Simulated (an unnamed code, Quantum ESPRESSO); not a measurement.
# What cutoff does a surface level need? 12 slabs and sheets

Is the cutoff that converges total energies also needed for a work function or an ionisation potential?

**Method.** Quantum ESPRESSO 7.5, PBE; structures as built, not relaxed; open boundaries by ESM (bc1). The level is the vacuum level over the Fermi level, or over the highest filled level of the mesh where there is a gap. The pseudopotential set stands with each system; sheets are single layers. Each series lowers ecutwfc from 1.5 to 0.45 times the customary value, ecutrho in proportion; a setting counts as settled if it and all higher ones stay within the bound of the first run.

Results:

| system | files | customary (Ry) | level within 20 meV from (Ry) | energy within 5 meV an atom from (Ry) | level error at the customary cutoff (meV) | CPU time there over the first run's |
| --- | --- | --- | --- | --- | --- | --- |
| 1T-NiSe2 | GBRV ultrasoft | 40 | 34 | 50 | +1 | 0.45 |
| 1T-PtS2 | GBRV ultrasoft | 40 | 28 | 50 | +2 | 0.69 |
| 1T-TiS2 | GBRV ultrasoft | 40 | 28 | 34 | +4 | 0.54 |
| 1T-TiSe2 | GBRV ultrasoft | 40 | 28 | 34 | −5 | 0.63 |
| 2H-CrSe2 | GBRV ultrasoft | 40 | 28 | 40 | −5 | 0.81 |
| 2H-MoSe2 | GBRV ultrasoft | 40 | 34 | 50 | +6 | 0.46 |
| Au(111), 5 layers | GBRV ultrasoft | 40 | 22 | 34 | +10 | 0.48 |
| Ir(100), 5 layers | GBRV ultrasoft | 40 | 28 | not shown | −3 | 0.35 |
| Mo(100), 5 layers | GBRV ultrasoft | 40 | not shown | 50 | +31 | 0.69 |
| Mo(110), 5 layers | GBRV ultrasoft | 40 | not shown | 50 | +23 | 0.50 |
| Sr(111), 5 layers | GBRV ultrasoft | 40 | 22 | 34 | −2 | 0.38 |
| 1T-CdCl2 | PseudoDojo norm-conserving | 94 | 42 | 94 | +1 | 0.43 |

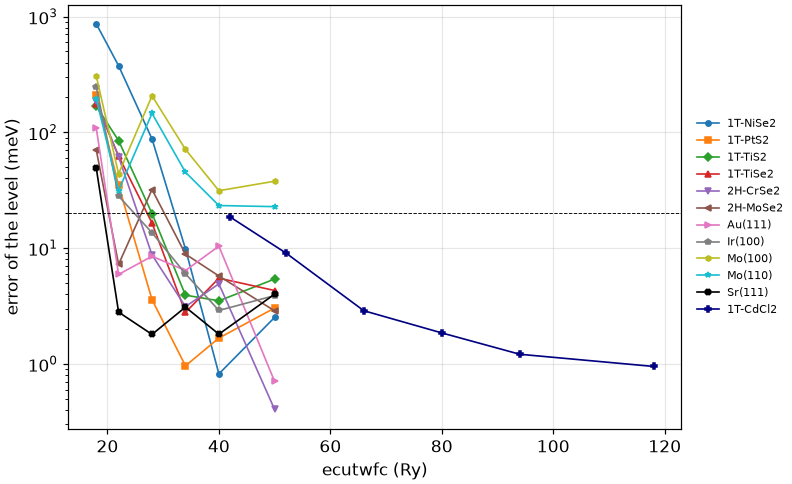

Size of the level's error against the cutoff; the dashed line marks 20 meV, and errors under 0.3 meV are drawn at 0.3.

What this shows: The level settles at a lower cutoff than the energy in 10 of 12 systems, at the same in 0 and at a higher in 2. The customary cutoff holds the level within 20 meV in 10 of them; its largest error is 31 meV. In 2 no lower cutoff holds the level, so it isn't shown to be converged. In 1 even the lowest cutoff tried holds it.

What the numbers leave out: The first run is taken as converged, which was not tested further. Absolute energies converge more slowly than the differences that one usually wants. CPU times come from shared hosts of several kinds and are rough. Magnetic sheets, graphene and its kin, series that mix a Fermi level with a valence top, and 2H sheets in mesh series are left out of these tables, since their level hangs on where the mesh or the smearing puts the zero.

Wall times in the study that this comes from, which may hold more runs than are used here (Quantum ESPRESSO's pw.x, SCF, PBE), on shared hosts:

| formula | atoms | k-mesh | cutoff | hardware | runs | wall time |
| --- | --- | --- | --- | --- | --- | --- |
| NiSe2 | 3 | 12×12×1 | 18 Ry to 60 Ry | 4 MPI ranks of Arm Neoverse V1 | 9 | 17 to 98 s each |
| PtS2 | 3 | 12×12×1 | 18 Ry to 60 Ry | 4 MPI ranks of Arm Neoverse N1 | 9 | 13 s to 2.1 min each |
| TiS2 | 3 | 12×12×1 | 18 Ry to 60 Ry | 4 MPI ranks of Arm Neoverse V2 | 9 | 6.8 to 55 s each |
| TiSe2 | 3 | 12×12×1 | 18 Ry to 60 Ry | 4 MPI ranks of Arm Neoverse V1 | 9 | 7.8 to 94 s each |
| CrSe2 | 3 | 12×12×1 | 18 Ry to 60 Ry | 4 MPI ranks of Intel Xeon Platinum 8488C (Sapphire Rapids) | 9 | 8.2 to 36 s each |
| MoSe2 | 3 | 12×12×1 | 18 Ry to 60 Ry | 4 MPI ranks of Arm Neoverse V2 | 9 | 6.5 to 42 s each |
| Au | 5 | 12×12×1 | 18 Ry to 60 Ry | 4 MPI ranks of Arm Neoverse V2 | 9 | 15 s to 2.3 min each |
| Ir | 5 | 10×10×1 | 18 Ry to 60 Ry | 4 MPI ranks of Arm Neoverse V2 | 9 | 19 s to 3.7 min each |
| Mo | 5 | 8×8×1 | 18 Ry to 60 Ry | 4 MPI ranks of Intel Xeon 6975P-C (Granite Rapids) | 9 | 17 s to 1.8 min each |
| Mo | 5 | 10×10×1 | 18 Ry to 60 Ry | 4 MPI ranks of Intel Xeon Platinum 8175M at 2.50GHz (Skylake/Cascade Lake) | 9 | 23 s to 3.7 min each |
| Sr | 5 | 6×6×1 | 18 Ry to 60 Ry | 4 MPI ranks of Intel Xeon Platinum 8488C (Sapphire Rapids) | 9 | 15 s to 3.6 min each |
| CdCl2 | 3 | 6×6×1 | 42 Ry to 141 Ry | 4 MPI ranks of Arm Neoverse V1 | 7 | 15 s to 2.5 min each |
